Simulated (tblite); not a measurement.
# Geometry relaxation, with input and output: BPH4

System: BPH4, SMILES BP.
Method: GFN2-xTB geometry optimisation, gas phase (tblite 0.8.0).

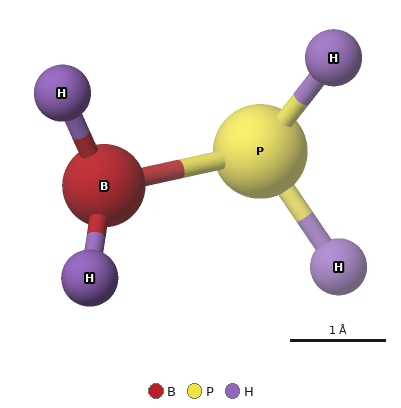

Fig. 1: The starting structure (ball-and-stick view, seen at a tilt).

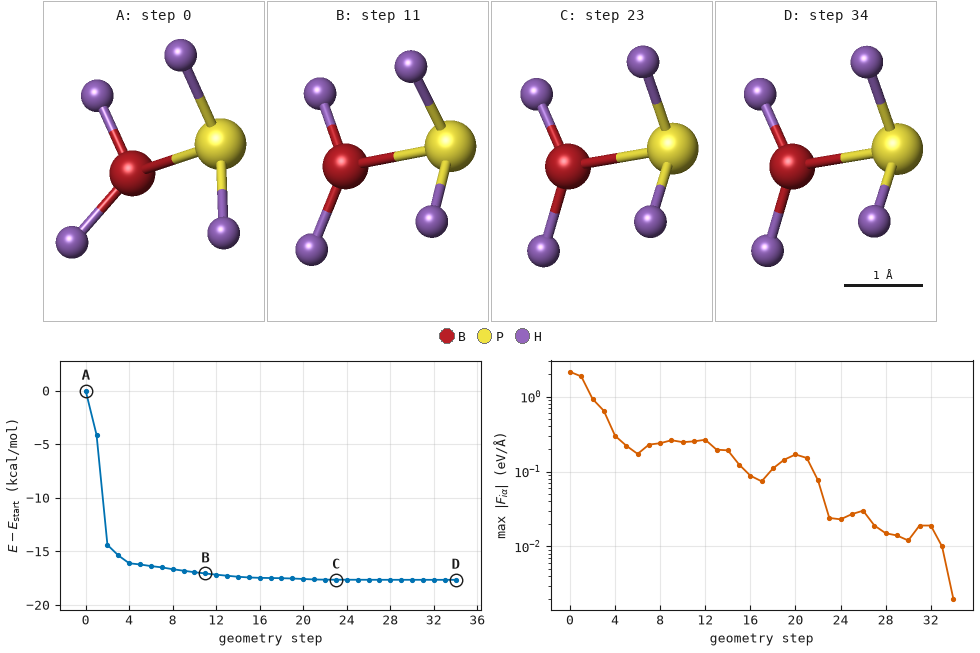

Fig. 2: Frames of the relaxation (ball-and-stick view, seen at a tilt) above the curves, on which the letters mark them (steps are counted from 0).

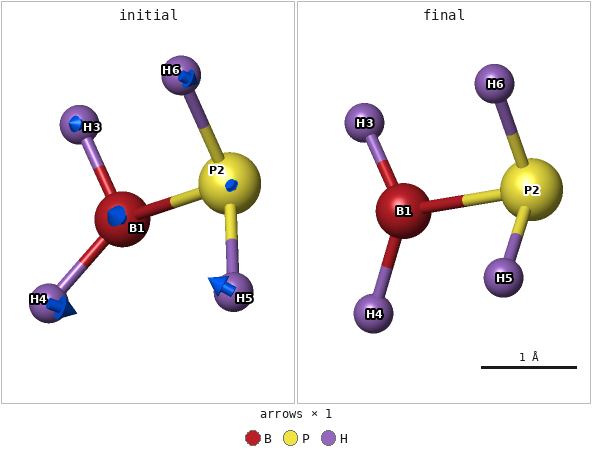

Fig. 3: Before (left) and after (right) the relaxation, at one scale (ball-and-stick view, seen at a tilt). The blue arrows give the displacements, at true length. H4 moves most after the best rigid fit: 0.34 Å. Largest moves by element: H 0.34 Å, B 0.27 Å, P 0.11 Å. Among the contacts that change: P2–H5 1.472 → 1.378 Å, B1–P2 1.919 → 1.841 Å, P2–H6 1.449 → 1.378 Å, B1–H3 1.193 → 1.169 Å. Among the angles that change: H5–P2–H6 107.4° → 96.8°, H3–B1–H4 112.6° → 120.3°, P2–B1–H3 112.0° → 119.5°. After 34 geometry steps the energy has fallen by 17.7 kcal/mol. Largest force component: 2.1 eV/Å at the start, 0.002 eV/Å at the end. (Atoms are counted from 1 in the order of the input.)

The input that produced these results follows, with the program's output.

## Input file
```
{"job": {"kind": "relax", "xc": "GFN2-xTB", "basis": "xTB"}, "charge": 0, "multiplicity": 1}
B     -0.973200    -0.107000    -0.268000
P      0.928600     0.086600    -0.437500
H     -1.517100     0.944200    -0.120000
H     -1.452000    -0.958900     0.385700
H      1.625300    -1.134600    -0.002800
H      1.394700     1.173700     0.399300
```

The first line tells a small driver script what to run in tblite; the rest is the geometry in Å.

Launch command:
```bash
OMP_NUM_THREADS=1 python <driver script> task.json out
```

## The program's output
```
step      E/eV     max force
  0    -156.05428    2.731
  1    -156.23280    2.282
  2    -156.67826    1.260
  3    -156.72075    0.701
  4    -156.75270    0.302
  5    -156.75743    0.227
  6    -156.76404    0.218
  7    -156.76925    0.254
  8    -156.77670    0.304
  9    -156.78282    0.326
 10    -156.78885    0.264
 11    -156.79392    0.255
 12    -156.79873    0.270
 13    -156.80312    0.217
 14    -156.80718    0.201
 15    -156.81008    0.171
 16    -156.81160    0.108
 17    -156.81238    0.088
 18    -156.81304    0.116
 19    -156.81427    0.180
 20    -156.81624    0.232
 21    -156.81820    0.184
 22    -156.81897    0.090
 23    -156.81918    0.038
 24    -156.81926    0.032
 25    -156.81936    0.040
 26    -156.81947    0.037
 27    -156.81955    0.021
 28    -156.81957    0.015
 29    -156.81958    0.014
 30    -156.81959    0.014
 31    -156.81961    0.022
 32    -156.81964    0.022
 33    -156.81966    0.012
 34    -156.81967    0.002
```

## Trajectory as extended XYZ (Å, eV, eV/Å), 16 of the 35 frames kept, from step=0 to step=34
```
6
Properties=species:S:1:pos:R:3:forces:R:3 step=0 energy=-156.05428
B    -0.9732   -0.1070   -0.2680    1.3240   1.0470   2.1470
P     0.9286    0.0866   -0.4375   -0.2800  -0.4530  -0.3270
H    -1.5171    0.9442   -0.1200    0.1260  -0.3290  -0.6670
H    -1.4520   -0.9589    0.3857    0.0520  -0.4120  -0.8910
H     1.6253   -1.1346   -0.0028   -0.7380   1.3410   0.1480
H     1.3947    1.1737    0.3993   -0.4830  -1.1930  -0.4100
6
Properties=species:S:1:pos:R:3:forces:R:3 step=2 energy=-156.67826
B    -0.8553   -0.0322   -0.0742   -0.9340  -0.4330   0.7270
P     0.9056    0.0571   -0.4695    0.0650   0.6980  -0.8190
H    -1.5104    0.9307   -0.1771    0.1370   0.1840  -0.0330
H    -1.4447   -0.9961    0.3025    0.3930   0.1350  -0.4270
H     1.5594   -1.0172    0.0159    0.2310  -0.4270   0.6070
H     1.3516    1.0617    0.3592    0.1080  -0.1570  -0.0550
6
Properties=species:S:1:pos:R:3:forces:R:3 step=5 energy=-156.75743
B    -0.8708   -0.0277   -0.0079    0.0190   0.0670  -0.1790
P     0.9013    0.0732   -0.5209    0.0040  -0.1190  -0.0660
H    -1.5023    0.9390   -0.1855   -0.0110   0.1280   0.1720
H    -1.4267   -1.0094    0.2673    0.0400  -0.2210  -0.0240
H     1.5524   -1.0078    0.0519   -0.1370   0.1130   0.1420
H     1.3524    1.0367    0.3520    0.0860   0.0320  -0.0450
6
Properties=species:S:1:pos:R:3:forces:R:3 step=7 energy=-156.76925
B    -0.8783   -0.0242   -0.0150    0.0740  -0.1580  -0.1250
P     0.9015    0.0684   -0.5382    0.0340   0.0470   0.2180
H    -1.5012    0.9531   -0.1687   -0.0300   0.0340   0.1640
H    -1.4176   -1.0306    0.2582    0.1160   0.1020  -0.0970
H     1.5399   -0.9998    0.0745   -0.1540   0.0770   0.0680
H     1.3620    1.0370    0.3461   -0.0390  -0.1020  -0.2290
6
Properties=species:S:1:pos:R:3:forces:R:3 step=9 energy=-156.78282
B    -0.8829   -0.0274   -0.0376    0.0340  -0.0400   0.0360
P     0.9027    0.0632   -0.5460   -0.0470   0.0720   0.1280
H    -1.5007    0.9713   -0.1316    0.0470  -0.2190   0.1130
H    -1.3975   -1.0521    0.2394    0.0920   0.2620  -0.1700
H     1.5116   -0.9845    0.1105   -0.0670  -0.0880   0.0670
H     1.3731    1.0334    0.3222   -0.0590   0.0140  -0.1750
6
Properties=species:S:1:pos:R:3:forces:R:3 step=11 energy=-156.79392
B    -0.8796   -0.0284   -0.0488    0.0440   0.1390   0.1010
P     0.8994    0.0599   -0.5457   -0.0260  -0.1160  -0.0930
H    -1.4973    0.9705   -0.0950    0.0070  -0.1760   0.0530
H    -1.3761   -1.0545    0.2104   -0.0530   0.0530  -0.1230
H     1.4820   -0.9751    0.1446    0.0010  -0.1530   0.0510
H     1.3778    1.0315    0.2913    0.0270   0.2530   0.0120
6
Properties=species:S:1:pos:R:3:forces:R:3 step=14 energy=-156.80718
B    -0.8666   -0.0188   -0.0464    0.0250  -0.0540   0.0620
P     0.9002    0.0435   -0.5524    0.1920  -0.0140   0.0570
H    -1.4973    0.9560   -0.0383   -0.1110   0.1490   0.0160
H    -1.3561   -1.0541    0.1526   -0.1500  -0.1240  -0.0350
H     1.4403   -0.9802    0.1972    0.0350  -0.0360  -0.0240
H     1.3857    1.0577    0.2442    0.0090   0.0780  -0.0750
6
Properties=species:S:1:pos:R:3:forces:R:3 step=16 energy=-156.81160
B    -0.8620   -0.0176   -0.0425   -0.0280  -0.0710   0.0130
P     0.9111    0.0368   -0.5510    0.0120   0.0620   0.0880
H    -1.5033    0.9564   -0.0197    0.0030   0.0510   0.0080
H    -1.3608   -1.0589    0.1326   -0.0710  -0.0150  -0.0360
H     1.4321   -0.9883    0.2111    0.0710   0.0240   0.0050
H     1.3893    1.0756    0.2265    0.0130  -0.0510  -0.0790
6
Properties=species:S:1:pos:R:3:forces:R:3 step=18 energy=-156.81304
B    -0.8633   -0.0206   -0.0405   -0.0360   0.0060   0.0020
P     0.9137    0.0383   -0.5452   -0.1100  -0.0310   0.0190
H    -1.5045    0.9588   -0.0202    0.0610  -0.0370   0.0090
H    -1.3699   -1.0604    0.1307   -0.0320   0.0160  -0.0430
H     1.4395   -0.9902    0.2090    0.0710   0.0450   0.0190
H     1.3907    1.0780    0.2231    0.0450   0.0020  -0.0060
6
Properties=species:S:1:pos:R:3:forces:R:3 step=20 energy=-156.81624
B    -0.8687   -0.0273   -0.0344   -0.0400   0.0800   0.0020
P     0.9077    0.0359   -0.5300   -0.1420  -0.1690  -0.0700
H    -1.5003    0.9612   -0.0098    0.0690  -0.0870   0.0090
H    -1.3906   -1.0641    0.1100    0.0040   0.0270  -0.0340
H     1.4571   -0.9863    0.2170    0.0450   0.0720   0.0100
H     1.4011    1.0847    0.2042    0.0640   0.0770   0.0830
6
Properties=species:S:1:pos:R:3:forces:R:3 step=23 energy=-156.81918
B    -0.8758   -0.0311   -0.0263    0.0060   0.0070  -0.0100
P     0.8949    0.0248   -0.5196    0.0190  -0.0220  -0.0240
H    -1.4925    0.9606    0.0070   -0.0200   0.0040   0.0150
H    -1.4070   -1.0669    0.0803   -0.0090   0.0130   0.0000
H     1.4722   -0.9743    0.2330    0.0230   0.0110   0.0100
H     1.4146    1.0909    0.1826   -0.0180  -0.0120   0.0080
6
Properties=species:S:1:pos:R:3:forces:R:3 step=25 energy=-156.81936
B    -0.8754   -0.0299   -0.0273    0.0100  -0.0070  -0.0120
P     0.8961    0.0229   -0.5231    0.0200   0.0220   0.0040
H    -1.4938    0.9607    0.0085   -0.0090   0.0040   0.0120
H    -1.4056   -1.0661    0.0804   -0.0140   0.0110   0.0010
H     1.4719   -0.9729    0.2347    0.0190  -0.0040   0.0100
H     1.4130    1.0893    0.1836   -0.0250  -0.0270  -0.0150
6
Properties=species:S:1:pos:R:3:forces:R:3 step=27 energy=-156.81955
B    -0.8751   -0.0296   -0.0286    0.0030  -0.0080  -0.0030
P     0.8976    0.0203   -0.5241    0.0030   0.0190   0.0080
H    -1.4951    0.9605    0.0125    0.0140  -0.0010   0.0020
H    -1.4090   -1.0641    0.0777   -0.0050   0.0040   0.0000
H     1.4769   -0.9711    0.2377    0.0010  -0.0050   0.0030
H     1.4110    1.0880    0.1817   -0.0160  -0.0080  -0.0110
6
Properties=species:S:1:pos:R:3:forces:R:3 step=29 energy=-156.81958
B    -0.8751   -0.0301   -0.0287    0.0010  -0.0030   0.0010
P     0.8975    0.0201   -0.5230   -0.0010  -0.0040  -0.0040
H    -1.4945    0.9603    0.0139    0.0140   0.0020   0.0010
H    -1.4109   -1.0636    0.0760   -0.0020  -0.0020   0.0000
H     1.4785   -0.9709    0.2386   -0.0030   0.0010  -0.0010
H     1.4107    1.0883    0.1799   -0.0080   0.0060   0.0030
6
Properties=species:S:1:pos:R:3:forces:R:3 step=32 energy=-156.81964
B    -0.8744   -0.0317   -0.0291    0.0020   0.0030   0.0010
P     0.8979    0.0192   -0.5234   -0.0010  -0.0190  -0.0110
H    -1.4894    0.9608    0.0164   -0.0010   0.0070   0.0000
H    -1.4130   -1.0636    0.0743   -0.0020  -0.0080   0.0010
H     1.4787   -0.9704    0.2403    0.0000   0.0050  -0.0020
H     1.4066    1.0897    0.1784    0.0010   0.0110   0.0110
6
Properties=species:S:1:pos:R:3:forces:R:3 step=34 energy=-156.81967
B    -0.8740   -0.0322   -0.0296    0.0010   0.0010   0.0000
P     0.8985    0.0184   -0.5251   -0.0010  -0.0020  -0.0010
H    -1.4873    0.9616    0.0165   -0.0010   0.0020   0.0000
H    -1.4136   -1.0636    0.0751    0.0000  -0.0020   0.0000
H     1.4789   -0.9699    0.2403    0.0010   0.0000   0.0000
H     1.4038    1.0896    0.1795    0.0000   0.0010   0.0010
```

## Summary

```tsv
quantity	value
outcome	converged
total energy	−156.8197 eV
hardware	1 CPU thread, shared host
peak memory	0.19 GiB
```

Time and hardware: the GFN2-xTB geometry optimisation behind this (6 atoms in its input) took 0.1 s on one thread of AMD EPYC 7R43. The machine was shared with other jobs, which can slow a run.
